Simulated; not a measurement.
# Run report: AlH₃ClOF, molecular dynamics (part 1 of 4)

System: AlH₃ClOF.
Method: RKS revPBE-D4/def2-SVP.

It belongs to a series of runs on one base structure; here: dynamics from the highest image of the converged band. Figures and captions count atoms from 1; the log counts them from 0 in places.

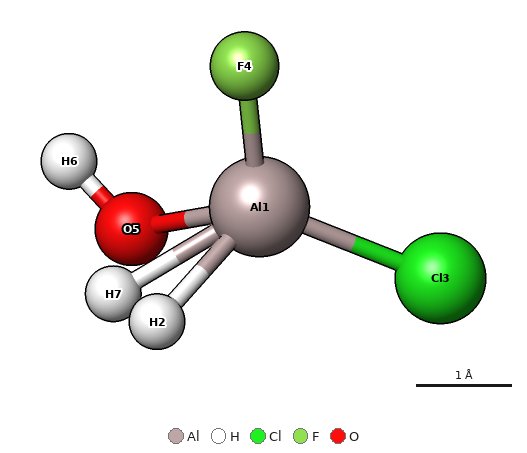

Figure 1. The starting structure (ball-and-stick view, seen at a tilt; atoms are numbered from 1 in the order of the input). Sticks mark near contacts. Bond lengths as drawn: Al–Cl 2.10 Å, Al–F 1.68 Å, Al–H 1.77 to 1.80 Å, Al–O 1.86 Å and H–O 0.98 Å.

### Results in brief

| quantity | value |
| --- | --- |
| outcome | finished |
| mean temperature over the second half | 791 K |
| trajectory | 200 steps, 100 fs |
| ensemble | nve |
| temperature in the input | 300.0 K |
| time step | 0.5 fs |
| potential energy (last step) | −23921.5050 eV |
| mean-field energy (last step) | −23921.2393 eV |
| largest force (length of the vector) (last step) | 1.952 eV/Å |
| hardware | 1 thread of Intel Xeon (Granite Rapids), 32 GiB of memory available, shared host |
| wall time | 3.5 min |
| peak memory | 0.17 GiB |

### Remarks

So short a trajectory is not equilibrated.

### The input
```yaml
crystal:
  periodic: [false, false, false]
  atoms:
    - { symbol: Al, position_ang: [0.155131, -0.277356, -0.07614] }
    - { symbol: H, position_ang: [0.161198, -0.023896, 1.675231] }
    - { symbol: Cl, position_ang: [1.823336, 0.557873, -1.048412] }
    - { symbol: F, position_ang: [-1.389832, -0.071744, -0.709154] }
    - { symbol: O, position_ang: [0.359395, -1.979314, 0.649768] }
    - { symbol: H, position_ang: [-0.392222, -2.603519, 0.606398] }
    - { symbol: H, position_ang: [0.213893, -1.080545, 1.537912] }
basis:
  gaussian: { orbitals: def2-SVP }
hamiltonian:
  xc: revpbe
  dispersion: d4
md:
  timestep: 0.5
  n_steps: 200
  ensemble: nve
  temperature: 300.0
  initial_velocities: maxwell_boltzmann
  seed: 10516
```

Run as:
```bash
dft run input.yaml --threads 1 --pin off --max-ram 2048MiB --backend cpu --events-out ev --progress --plain --runs-dir out
```

### Log
```
Engine: dft, x86_64-unknown-linux-gnu
Functional definition: revPBE
  parameter kappa = 1.245
  parameter beta = 0.06672455060314922
  exchange = pbe_x(kappa = kappa, mu = beta*pi^2/3)
  correlation = pbe_c(beta = beta)
853 factors; their error is unknown
mean field evaluation 1: about -23914.7345 eV, gradient 6.1e1 eV
mean field evaluation 2: about -23886.1600 eV, gradient 1.4e2 eV
mean field evaluation 4: about -23920.9632 eV, gradient 5.7e0 eV
mean field evaluation 8: about -23921.0384 eV, gradient 1.6e-1 eV
mean field evaluation 16: about -23920.9924 eV, gradient 4.7e-5 eV
mean field -23920.99243779 eV, -879.0802578579 hartree, gradient 4.7e-5 eV, S^2 0.000000; 0 other end points of the search recorded, 0 dependent functions left out
the calculation of the forces begins
reference -23920.99248418 eV, -879.0802595624 hartree; 25, 25 occupied and 54, 54 virtual orbitals, 853 factors
md step     0: t =     0.00 fs  T =   300.0 K  F+E_penalty+E_count = -23921.33241893 eV  E_kin = 0.193890 eV  conserved = -23921.13852893 eV  (25 SCF iters)
these checks for a lower state are left out or cut short: starts, cluster_reference, orbital_swaps, neighbouring_geometries, increment
853 factors; their error is unknown
mean field -23920.98993515 eV, -879.0801658875 hartree, gradient 5.1e-6 eV, S^2 0.000000; 0 other end points of the search recorded, 0 dependent functions left out
the calculation of the forces begins
reference -23920.98998152 eV, -879.0801675914 hartree; 25, 25 occupied and 54, 54 virtual orbitals, 853 factors
md step     1: t =     0.50 fs  T =   296.8 K  F+E_penalty+E_count = -23921.33032007 eV  E_kin = 0.191801 eV  conserved = -23921.13851925 eV  (30 SCF iters, 3 dispersion substeps)
[... from here on the SCF iterations and repeated set-up lines of each step are left out, up to the last step ...]
md step     2: t =     1.00 fs  T =   286.8 K  F+E_penalty+E_count = -23921.32385878 eV  E_kin = 0.185383 eV  conserved = -23921.13847605 eV  (30 SCF iters, 3 dispersion substeps)
md step     3: t =     1.50 fs  T =   271.3 K  F+E_penalty+E_count = -23921.31371954 eV  E_kin = 0.175310 eV  conserved = -23921.13840977 eV  (30 SCF iters, 3 dispersion substeps)
md step     4: t =     2.00 fs  T =   251.6 K  F+E_penalty+E_count = -23921.30096243 eV  E_kin = 0.162629 eV  conserved = -23921.13833308 eV  (30 SCF iters, 3 dispersion substeps)
md step     5: t =     2.50 fs  T =   229.9 K  F+E_penalty+E_count = -23921.28682314 eV  E_kin = 0.148567 eV  conserved = -23921.13825648 eV  (30 SCF iters, 3 dispersion substeps)
md step     6: t =     3.00 fs  T =   207.9 K  F+E_penalty+E_count = -23921.27254475 eV  E_kin = 0.134359 eV  conserved = -23921.13818560 eV  (30 SCF iters, 3 dispersion substeps)
md step     7: t =     3.50 fs  T =   187.5 K  F+E_penalty+E_count = -23921.25928295 eV  E_kin = 0.121160 eV  conserved = -23921.13812251 eV  (30 SCF iters, 3 dispersion substeps)
md step     8: t =     4.00 fs  T =   170.2 K  F+E_penalty+E_count = -23921.24806863 eV  E_kin = 0.110000 eV  conserved = -23921.13806880 eV  (30 SCF iters, 3 dispersion substeps)
md step     9: t =     4.50 fs  T =   157.4 K  F+E_penalty+E_count = -23921.23977798 eV  E_kin = 0.101750 eV  conserved = -23921.13802836 eV  (30 SCF iters, 3 dispersion substeps)
md step    10: t =     5.00 fs  T =   150.2 K  F+E_penalty+E_count = -23921.23506738 eV  E_kin = 0.097059 eV  conserved = -23921.13800814 eV  (30 SCF iters, 3 dispersion substeps)
md step    11: t =     5.50 fs  T =   148.9 K  F+E_penalty+E_count = -23921.23426863 eV  E_kin = 0.096254 eV  conserved = -23921.13801487 eV  (30 SCF iters, 3 dispersion substeps)
md step    12: t =     6.00 fs  T =   153.5 K  F+E_penalty+E_count = -23921.23728460 eV  E_kin = 0.099233 eV  conserved = -23921.13805192 eV  (30 SCF iters, 3 dispersion substeps)
md step    13: t =     6.50 fs  T =   163.1 K  F+E_penalty+E_count = -23921.24353764 eV  E_kin = 0.105421 eV  conserved = -23921.13811626 eV  (30 SCF iters, 3 dispersion substeps)
md step    14: t =     7.00 fs  T =   176.1 K  F+E_penalty+E_count = -23921.25201463 eV  E_kin = 0.113816 eV  conserved = -23921.13819834 eV  (30 SCF iters, 3 dispersion substeps)
md step    15: t =     7.50 fs  T =   190.5 K  F+E_penalty+E_count = -23921.26142000 eV  E_kin = 0.123137 eV  conserved = -23921.13828289 eV  (30 SCF iters, 3 dispersion substeps)
md step    16: t =     8.00 fs  T =   204.3 K  F+E_penalty+E_count = -23921.27041876 eV  E_kin = 0.132068 eV  conserved = -23921.13835122 eV  (27 SCF iters, 3 dispersion substeps)
md step    17: t =     8.50 fs  T =   215.9 K  F+E_penalty+E_count = -23921.27792504 eV  E_kin = 0.139538 eV  conserved = -23921.13838699 eV  (30 SCF iters, 3 dispersion substeps)
md step    18: t =     9.00 fs  T =   224.3 K  F+E_penalty+E_count = -23921.28336430 eV  E_kin = 0.144984 eV  conserved = -23921.13837990 eV  (30 SCF iters, 3 dispersion substeps)
md step    19: t =     9.50 fs  T =   229.8 K  F+E_penalty+E_count = -23921.28683756 eV  E_kin = 0.148509 eV  conserved = -23921.13832901 eV  (30 SCF iters, 3 dispersion substeps)
md step    20: t =    10.00 fs  T =   233.5 K  F+E_penalty+E_count = -23921.28912838 eV  E_kin = 0.150883 eV  conserved = -23921.13824579 eV  (30 SCF iters, 3 dispersion substeps)
md step    21: t =    10.50 fs  T =   237.3 K  F+E_penalty+E_count = -23921.29152650 eV  E_kin = 0.153376 eV  conserved = -23921.13815042 eV  (29 SCF iters, 3 dispersion substeps)
md step    22: t =    11.00 fs  T =   243.6 K  F+E_penalty+E_count = -23921.29551046 eV  E_kin = 0.157445 eV  conserved = -23921.13806573 eV  (28 SCF iters, 3 dispersion substeps)
md step    23: t =    11.50 fs  T =   254.3 K  F+E_penalty+E_count = -23921.30237909 eV  E_kin = 0.164368 eV  conserved = -23921.13801139 eV  (28 SCF iters, 3 dispersion substeps)
md step    24: t =    12.00 fs  T =   270.7 K  F+E_penalty+E_count = -23921.31293811 eV  E_kin = 0.174938 eV  conserved = -23921.13799969 eV  (28 SCF iters, 3 dispersion substeps)
md step    25: t =    12.50 fs  T =   292.9 K  F+E_penalty+E_count = -23921.32733462 eV  E_kin = 0.189299 eV  conserved = -23921.13803529 eV  (29 SCF iters, 3 dispersion substeps)
md step    26: t =    13.00 fs  T =   320.2 K  F+E_penalty+E_count = -23921.34508442 eV  E_kin = 0.206966 eV  conserved = -23921.13811864 eV  (27 SCF iters, 3 dispersion substeps)
md step    27: t =    13.50 fs  T =   351.1 K  F+E_penalty+E_count = -23921.36519005 eV  E_kin = 0.226938 eV  conserved = -23921.13825172 eV  (27 SCF iters, 3 dispersion substeps)
md step    28: t =    14.00 fs  T =   383.2 K  F+E_penalty+E_count = -23921.38606930 eV  E_kin = 0.247636 eV  conserved = -23921.13843307 eV  (27 SCF iters, 3 dispersion substeps)
md step    29: t =    14.50 fs  T =   412.8 K  F+E_penalty+E_count = -23921.40541526 eV  E_kin = 0.266785 eV  conserved = -23921.13862981 eV  (27 SCF iters, 3 dispersion substeps)
md step    30: t =    15.00 fs  T =   436.3 K  F+E_penalty+E_count = -23921.42074607 eV  E_kin = 0.281987 eV  conserved = -23921.13875906 eV  (27 SCF iters, 3 dispersion substeps)
md step    31: t =    15.50 fs  T =   451.9 K  F+E_penalty+E_count = -23921.43080663 eV  E_kin = 0.292095 eV  conserved = -23921.13871152 eV  (26 SCF iters, 3 dispersion substeps)
md step    32: t =    16.00 fs  T =   462.2 K  F+E_penalty+E_count = -23921.43713241 eV  E_kin = 0.298700 eV  conserved = -23921.13843196 eV  (26 SCF iters, 3 dispersion substeps)
md step    33: t =    16.50 fs  T =   474.3 K  F+E_penalty+E_count = -23921.44457734 eV  E_kin = 0.306542 eV  conserved = -23921.13803533 eV  (27 SCF iters, 3 dispersion substeps)
md step    34: t =    17.00 fs  T =   497.5 K  F+E_penalty+E_count = -23921.45934225 eV  E_kin = 0.321532 eV  conserved = -23921.13780985 eV  (27 SCF iters, 3 dispersion substeps)
md step    35: t =    17.50 fs  T =   536.5 K  F+E_penalty+E_count = -23921.48471281 eV  E_kin = 0.346723 eV  conserved = -23921.13798932 eV  (28 SCF iters, 3 dispersion substeps)
md step    36: t =    18.00 fs  T =   586.9 K  F+E_penalty+E_count = -23921.51780365 eV  E_kin = 0.379309 eV  conserved = -23921.13849487 eV  (26 SCF iters, 3 dispersion substeps)
md step    37: t =    18.50 fs  T =   637.2 K  F+E_penalty+E_count = -23921.55080028 eV  E_kin = 0.411806 eV  conserved = -23921.13899402 eV  (29 SCF iters, 3 dispersion substeps)
md step    38: t =    19.00 fs  T =   675.6 K  F+E_penalty+E_count = -23921.57587287 eV  E_kin = 0.436667 eV  conserved = -23921.13920591 eV  (29 SCF iters, 3 dispersion substeps)
md step    39: t =    19.50 fs  T =   697.0 K  F+E_penalty+E_count = -23921.58955737 eV  E_kin = 0.450474 eV  conserved = -23921.13908356 eV  (29 SCF iters, 3 dispersion substeps)
md step    40: t =    20.00 fs  T =   704.2 K  F+E_penalty+E_count = -23921.59390712 eV  E_kin = 0.455139 eV  conserved = -23921.13876816 eV  (30 SCF iters, 3 dispersion substeps)
md step    41: t =    20.50 fs  T =   705.7 K  F+E_penalty+E_count = -23921.59453159 eV  E_kin = 0.456063 eV  conserved = -23921.13846856 eV  (29 SCF iters, 3 dispersion substeps)
md step    42: t =    21.00 fs  T =   709.0 K  F+E_penalty+E_count = -23921.59653174 eV  E_kin = 0.458226 eV  conserved = -23921.13830622 eV  (28 SCF iters, 3 dispersion substeps)
md step    43: t =    21.50 fs  T =   717.2 K  F+E_penalty+E_count = -23921.60178449 eV  E_kin = 0.463548 eV  conserved = -23921.13823625 eV  (28 SCF iters, 3 dispersion substeps)
md step    44: t =    22.00 fs  T =   730.4 K  F+E_penalty+E_count = -23921.61026578 eV  E_kin = 0.472069 eV  conserved = -23921.13819714 eV  (28 SCF iters, 3 dispersion substeps)
md step    45: t =    22.50 fs  T =   748.2 K  F+E_penalty+E_count = -23921.62175377 eV  E_kin = 0.483575 eV  conserved = -23921.13817839 eV  (28 SCF iters, 3 dispersion substeps)
md step    46: t =    23.00 fs  T =   770.5 K  F+E_penalty+E_count = -23921.63613041 eV  E_kin = 0.497946 eV  conserved = -23921.13818434 eV  (29 SCF iters, 3 dispersion substeps)
md step    47: t =    23.50 fs  T =   797.4 K  F+E_penalty+E_count = -23921.65355618 eV  E_kin = 0.515336 eV  conserved = -23921.13821992 eV  (28 SCF iters, 3 dispersion substeps)
md step    48: t =    24.00 fs  T =   829.7 K  F+E_penalty+E_count = -23921.67460181 eV  E_kin = 0.536215 eV  conserved = -23921.13838729 eV  (27 SCF iters, 3 dispersion substeps)
md step    49: t =    24.50 fs  T =   864.8 K  F+E_penalty+E_count = -23921.69775886 eV  E_kin = 0.558940 eV  conserved = -23921.13881900 eV  (27 SCF iters, 3 dispersion substeps)
md step    50: t =    25.00 fs  T =   892.8 K  F+E_penalty+E_count = -23921.71638993 eV  E_kin = 0.577039 eV  conserved = -23921.13935124 eV  (27 SCF iters, 3 dispersion substeps)
md step    51: t =    25.50 fs  T =   901.3 K  F+E_penalty+E_count = -23921.72208567 eV  E_kin = 0.582523 eV  conserved = -23921.13956261 eV  (27 SCF iters, 3 dispersion substeps)
md step    52: t =    26.00 fs  T =   886.6 K  F+E_penalty+E_count = -23921.71209995 eV  E_kin = 0.573002 eV  conserved = -23921.13909835 eV  (28 SCF iters, 3 dispersion substeps)
md step    53: t =    26.50 fs  T =   860.5 K  F+E_penalty+E_count = -23921.69423814 eV  E_kin = 0.556131 eV  conserved = -23921.13810667 eV  (28 SCF iters, 3 dispersion substeps)
md step    54: t =    27.00 fs  T =   845.3 K  F+E_penalty+E_count = -23921.68372043 eV  E_kin = 0.546325 eV  conserved = -23921.13739510 eV  (29 SCF iters, 3 dispersion substeps)
md step    55: t =    27.50 fs  T =   856.3 K  F+E_penalty+E_count = -23921.69110932 eV  E_kin = 0.553432 eV  conserved = -23921.13767690 eV  (26 SCF iters, 3 dispersion substeps)
md step    56: t =    28.00 fs  T =   887.5 K  F+E_penalty+E_count = -23921.71224993 eV  E_kin = 0.573585 eV  conserved = -23921.13866477 eV  (29 SCF iters, 3 dispersion substeps)
md step    57: t =    28.50 fs  T =   917.3 K  F+E_penalty+E_count = -23921.73231609 eV  E_kin = 0.592861 eV  conserved = -23921.13945493 eV  (29 SCF iters, 3 dispersion substeps)
md step    58: t =    29.00 fs  T =   927.3 K  F+E_penalty+E_count = -23921.73888289 eV  E_kin = 0.599330 eV  conserved = -23921.13955330 eV  (29 SCF iters, 3 dispersion substeps)
md step    59: t =    29.50 fs  T =   914.1 K  F+E_penalty+E_count = -23921.72987273 eV  E_kin = 0.590757 eV  conserved = -23921.13911545 eV  (29 SCF iters, 3 dispersion substeps)
md step    60: t =    30.00 fs  T =   887.1 K  F+E_penalty+E_count = -23921.71189286 eV  E_kin = 0.573336 eV  conserved = -23921.13855684 eV  (29 SCF iters, 3 dispersion substeps)
md step    61: t =    30.50 fs  T =   859.3 K  F+E_penalty+E_count = -23921.69351354 eV  E_kin = 0.555341 eV  conserved = -23921.13817292 eV  (29 SCF iters, 3 dispersion substeps)
md step    62: t =    31.00 fs  T =   838.5 K  F+E_penalty+E_count = -23921.67992868 eV  E_kin = 0.541955 eV  conserved = -23921.13797412 eV  (29 SCF iters, 3 dispersion substeps)
md step    63: t =    31.50 fs  T =   828.4 K  F+E_penalty+E_count = -23921.67326750 eV  E_kin = 0.535378 eV  conserved = -23921.13788927 eV  (29 SCF iters, 3 dispersion substeps)
md step    64: t =    32.00 fs  T =   830.5 K  F+E_penalty+E_count = -23921.67468277 eV  E_kin = 0.536756 eV  conserved = -23921.13792675 eV  (29 SCF iters, 3 dispersion substeps)
md step    65: t =    32.50 fs  T =   845.2 K  F+E_penalty+E_count = -23921.68440934 eV  E_kin = 0.546235 eV  conserved = -23921.13817393 eV  (30 SCF iters, 3 dispersion substeps)
md step    66: t =    33.00 fs  T =   868.0 K  F+E_penalty+E_count = -23921.69966998 eV  E_kin = 0.560959 eV  conserved = -23921.13871102 eV  (27 SCF iters, 3 dispersion substeps)
md step    67: t =    33.50 fs  T =   886.6 K  F+E_penalty+E_count = -23921.71238863 eV  E_kin = 0.573027 eV  conserved = -23921.13936194 eV  (27 SCF iters, 3 dispersion substeps)
md step    68: t =    34.00 fs  T =   886.2 K  F+E_penalty+E_count = -23921.71244897 eV  E_kin = 0.572782 eV  conserved = -23921.13966714 eV  (27 SCF iters, 3 dispersion substeps)
md step    69: t =    34.50 fs  T =   861.1 K  F+E_penalty+E_count = -23921.69571072 eV  E_kin = 0.556516 eV  conserved = -23921.13919495 eV  (27 SCF iters, 3 dispersion substeps)
md step    70: t =    35.00 fs  T =   823.3 K  F+E_penalty+E_count = -23921.67015460 eV  E_kin = 0.532087 eV  conserved = -23921.13806751 eV  (28 SCF iters, 3 dispersion substeps)
md step    71: t =    35.50 fs  T =   798.1 K  F+E_penalty+E_count = -23921.65305028 eV  E_kin = 0.515839 eV  conserved = -23921.13721130 eV  (28 SCF iters, 3 dispersion substeps)
md step    72: t =    36.00 fs  T =   803.9 K  F+E_penalty+E_count = -23921.65708212 eV  E_kin = 0.519586 eV  conserved = -23921.13749633 eV  (28 SCF iters, 3 dispersion substeps)
md step    73: t =    36.50 fs  T =   834.7 K  F+E_penalty+E_count = -23921.67808207 eV  E_kin = 0.539478 eV  conserved = -23921.13860451 eV  (28 SCF iters, 3 dispersion substeps)
md step    74: t =    37.00 fs  T =   866.4 K  F+E_penalty+E_count = -23921.69944968 eV  E_kin = 0.559974 eV  conserved = -23921.13947530 eV  (26 SCF iters, 3 dispersion substeps)
md step    75: t =    37.50 fs  T =   878.6 K  F+E_penalty+E_count = -23921.70740655 eV  E_kin = 0.567854 eV  conserved = -23921.13955207 eV  (27 SCF iters, 3 dispersion substeps)
md step    76: t =    38.00 fs  T =   867.9 K  F+E_penalty+E_count = -23921.69994405 eV  E_kin = 0.560905 eV  conserved = -23921.13903891 eV  (26 SCF iters, 3 dispersion substeps)
md step    77: t =    38.50 fs  T =   845.1 K  F+E_penalty+E_count = -23921.68457122 eV  E_kin = 0.546169 eV  conserved = -23921.13840216 eV  (27 SCF iters, 3 dispersion substeps)
md step    78: t =    39.00 fs  T =   824.7 K  F+E_penalty+E_count = -23921.67095523 eV  E_kin = 0.532998 eV  conserved = -23921.13795739 eV  (28 SCF iters, 3 dispersion substeps)
md step    79: t =    39.50 fs  T =   816.3 K  F+E_penalty+E_count = -23921.66534505 eV  E_kin = 0.527593 eV  conserved = -23921.13775240 eV  (28 SCF iters, 3 dispersion substeps)
md step    80: t =    40.00 fs  T =   823.9 K  F+E_penalty+E_count = -23921.67026219 eV  E_kin = 0.532510 eV  conserved = -23921.13775193 eV  (28 SCF iters, 3 dispersion substeps)
md step    81: t =    40.50 fs  T =   847.8 K  F+E_penalty+E_count = -23921.68588577 eV  E_kin = 0.547903 eV  conserved = -23921.13798317 eV  (28 SCF iters, 3 dispersion substeps)
md step    82: t =    41.00 fs  T =   883.3 K  F+E_penalty+E_count = -23921.70941242 eV  E_kin = 0.570908 eV  conserved = -23921.13850469 eV  (27 SCF iters, 3 dispersion substeps)
md step    83: t =    41.50 fs  T =   919.1 K  F+E_penalty+E_count = -23921.73322079 eV  E_kin = 0.594013 eV  conserved = -23921.13920811 eV  (28 SCF iters, 3 dispersion substeps)
md step    84: t =    42.00 fs  T =   939.0 K  F+E_penalty+E_count = -23921.74655820 eV  E_kin = 0.606864 eV  conserved = -23921.13969412 eV  (27 SCF iters, 3 dispersion substeps)
md step    85: t =    42.50 fs  T =   933.1 K  F+E_penalty+E_count = -23921.74251561 eV  E_kin = 0.603044 eV  conserved = -23921.13947127 eV  (27 SCF iters, 3 dispersion substeps)
md step    86: t =    43.00 fs  T =   908.2 K  F+E_penalty+E_count = -23921.72541525 eV  E_kin = 0.586967 eV  conserved = -23921.13844835 eV  (27 SCF iters, 3 dispersion substeps)
md step    87: t =    43.50 fs  T =   887.8 K  F+E_penalty+E_count = -23921.71119191 eV  E_kin = 0.573801 eV  conserved = -23921.13739058 eV  (27 SCF iters, 3 dispersion substeps)
md step    88: t =    44.00 fs  T =   894.6 K  F+E_penalty+E_count = -23921.71557518 eV  E_kin = 0.578209 eV  conserved = -23921.13736667 eV  (28 SCF iters, 3 dispersion substeps)
md step    89: t =    44.50 fs  T =   929.1 K  F+E_penalty+E_count = -23921.73890775 eV  E_kin = 0.600502 eV  conserved = -23921.13840612 eV  (27 SCF iters, 3 dispersion substeps)
md step    90: t =    45.00 fs  T =   969.0 K  F+E_penalty+E_count = -23921.76573329 eV  E_kin = 0.626275 eV  conserved = -23921.13945873 eV  (27 SCF iters, 3 dispersion substeps)
md step    91: t =    45.50 fs  T =   990.2 K  F+E_penalty+E_count = -23921.77968140 eV  E_kin = 0.639954 eV  conserved = -23921.13972728 eV  (26 SCF iters, 3 dispersion substeps)
md step    92: t =    46.00 fs  T =   984.7 K  F+E_penalty+E_count = -23921.77568653 eV  E_kin = 0.636414 eV  conserved = -23921.13927281 eV  (26 SCF iters, 3 dispersion substeps)
md step    93: t =    46.50 fs  T =   961.6 K  F+E_penalty+E_count = -23921.76003381 eV  E_kin = 0.621460 eV  conserved = -23921.13857385 eV  (26 SCF iters, 3 dispersion substeps)
md step    94: t =    47.00 fs  T =   936.5 K  F+E_penalty+E_count = -23921.74326602 eV  E_kin = 0.605240 eV  conserved = -23921.13802579 eV  (26 SCF iters, 3 dispersion substeps)
md step    95: t =    47.50 fs  T =   921.8 K  F+E_penalty+E_count = -23921.73349052 eV  E_kin = 0.595731 eV  conserved = -23921.13775908 eV  (27 SCF iters, 3 dispersion substeps)
md step    96: t =    48.00 fs  T =   923.1 K  F+E_penalty+E_count = -23921.73435918 eV  E_kin = 0.596602 eV  conserved = -23921.13775706 eV  (28 SCF iters, 3 dispersion substeps)
```
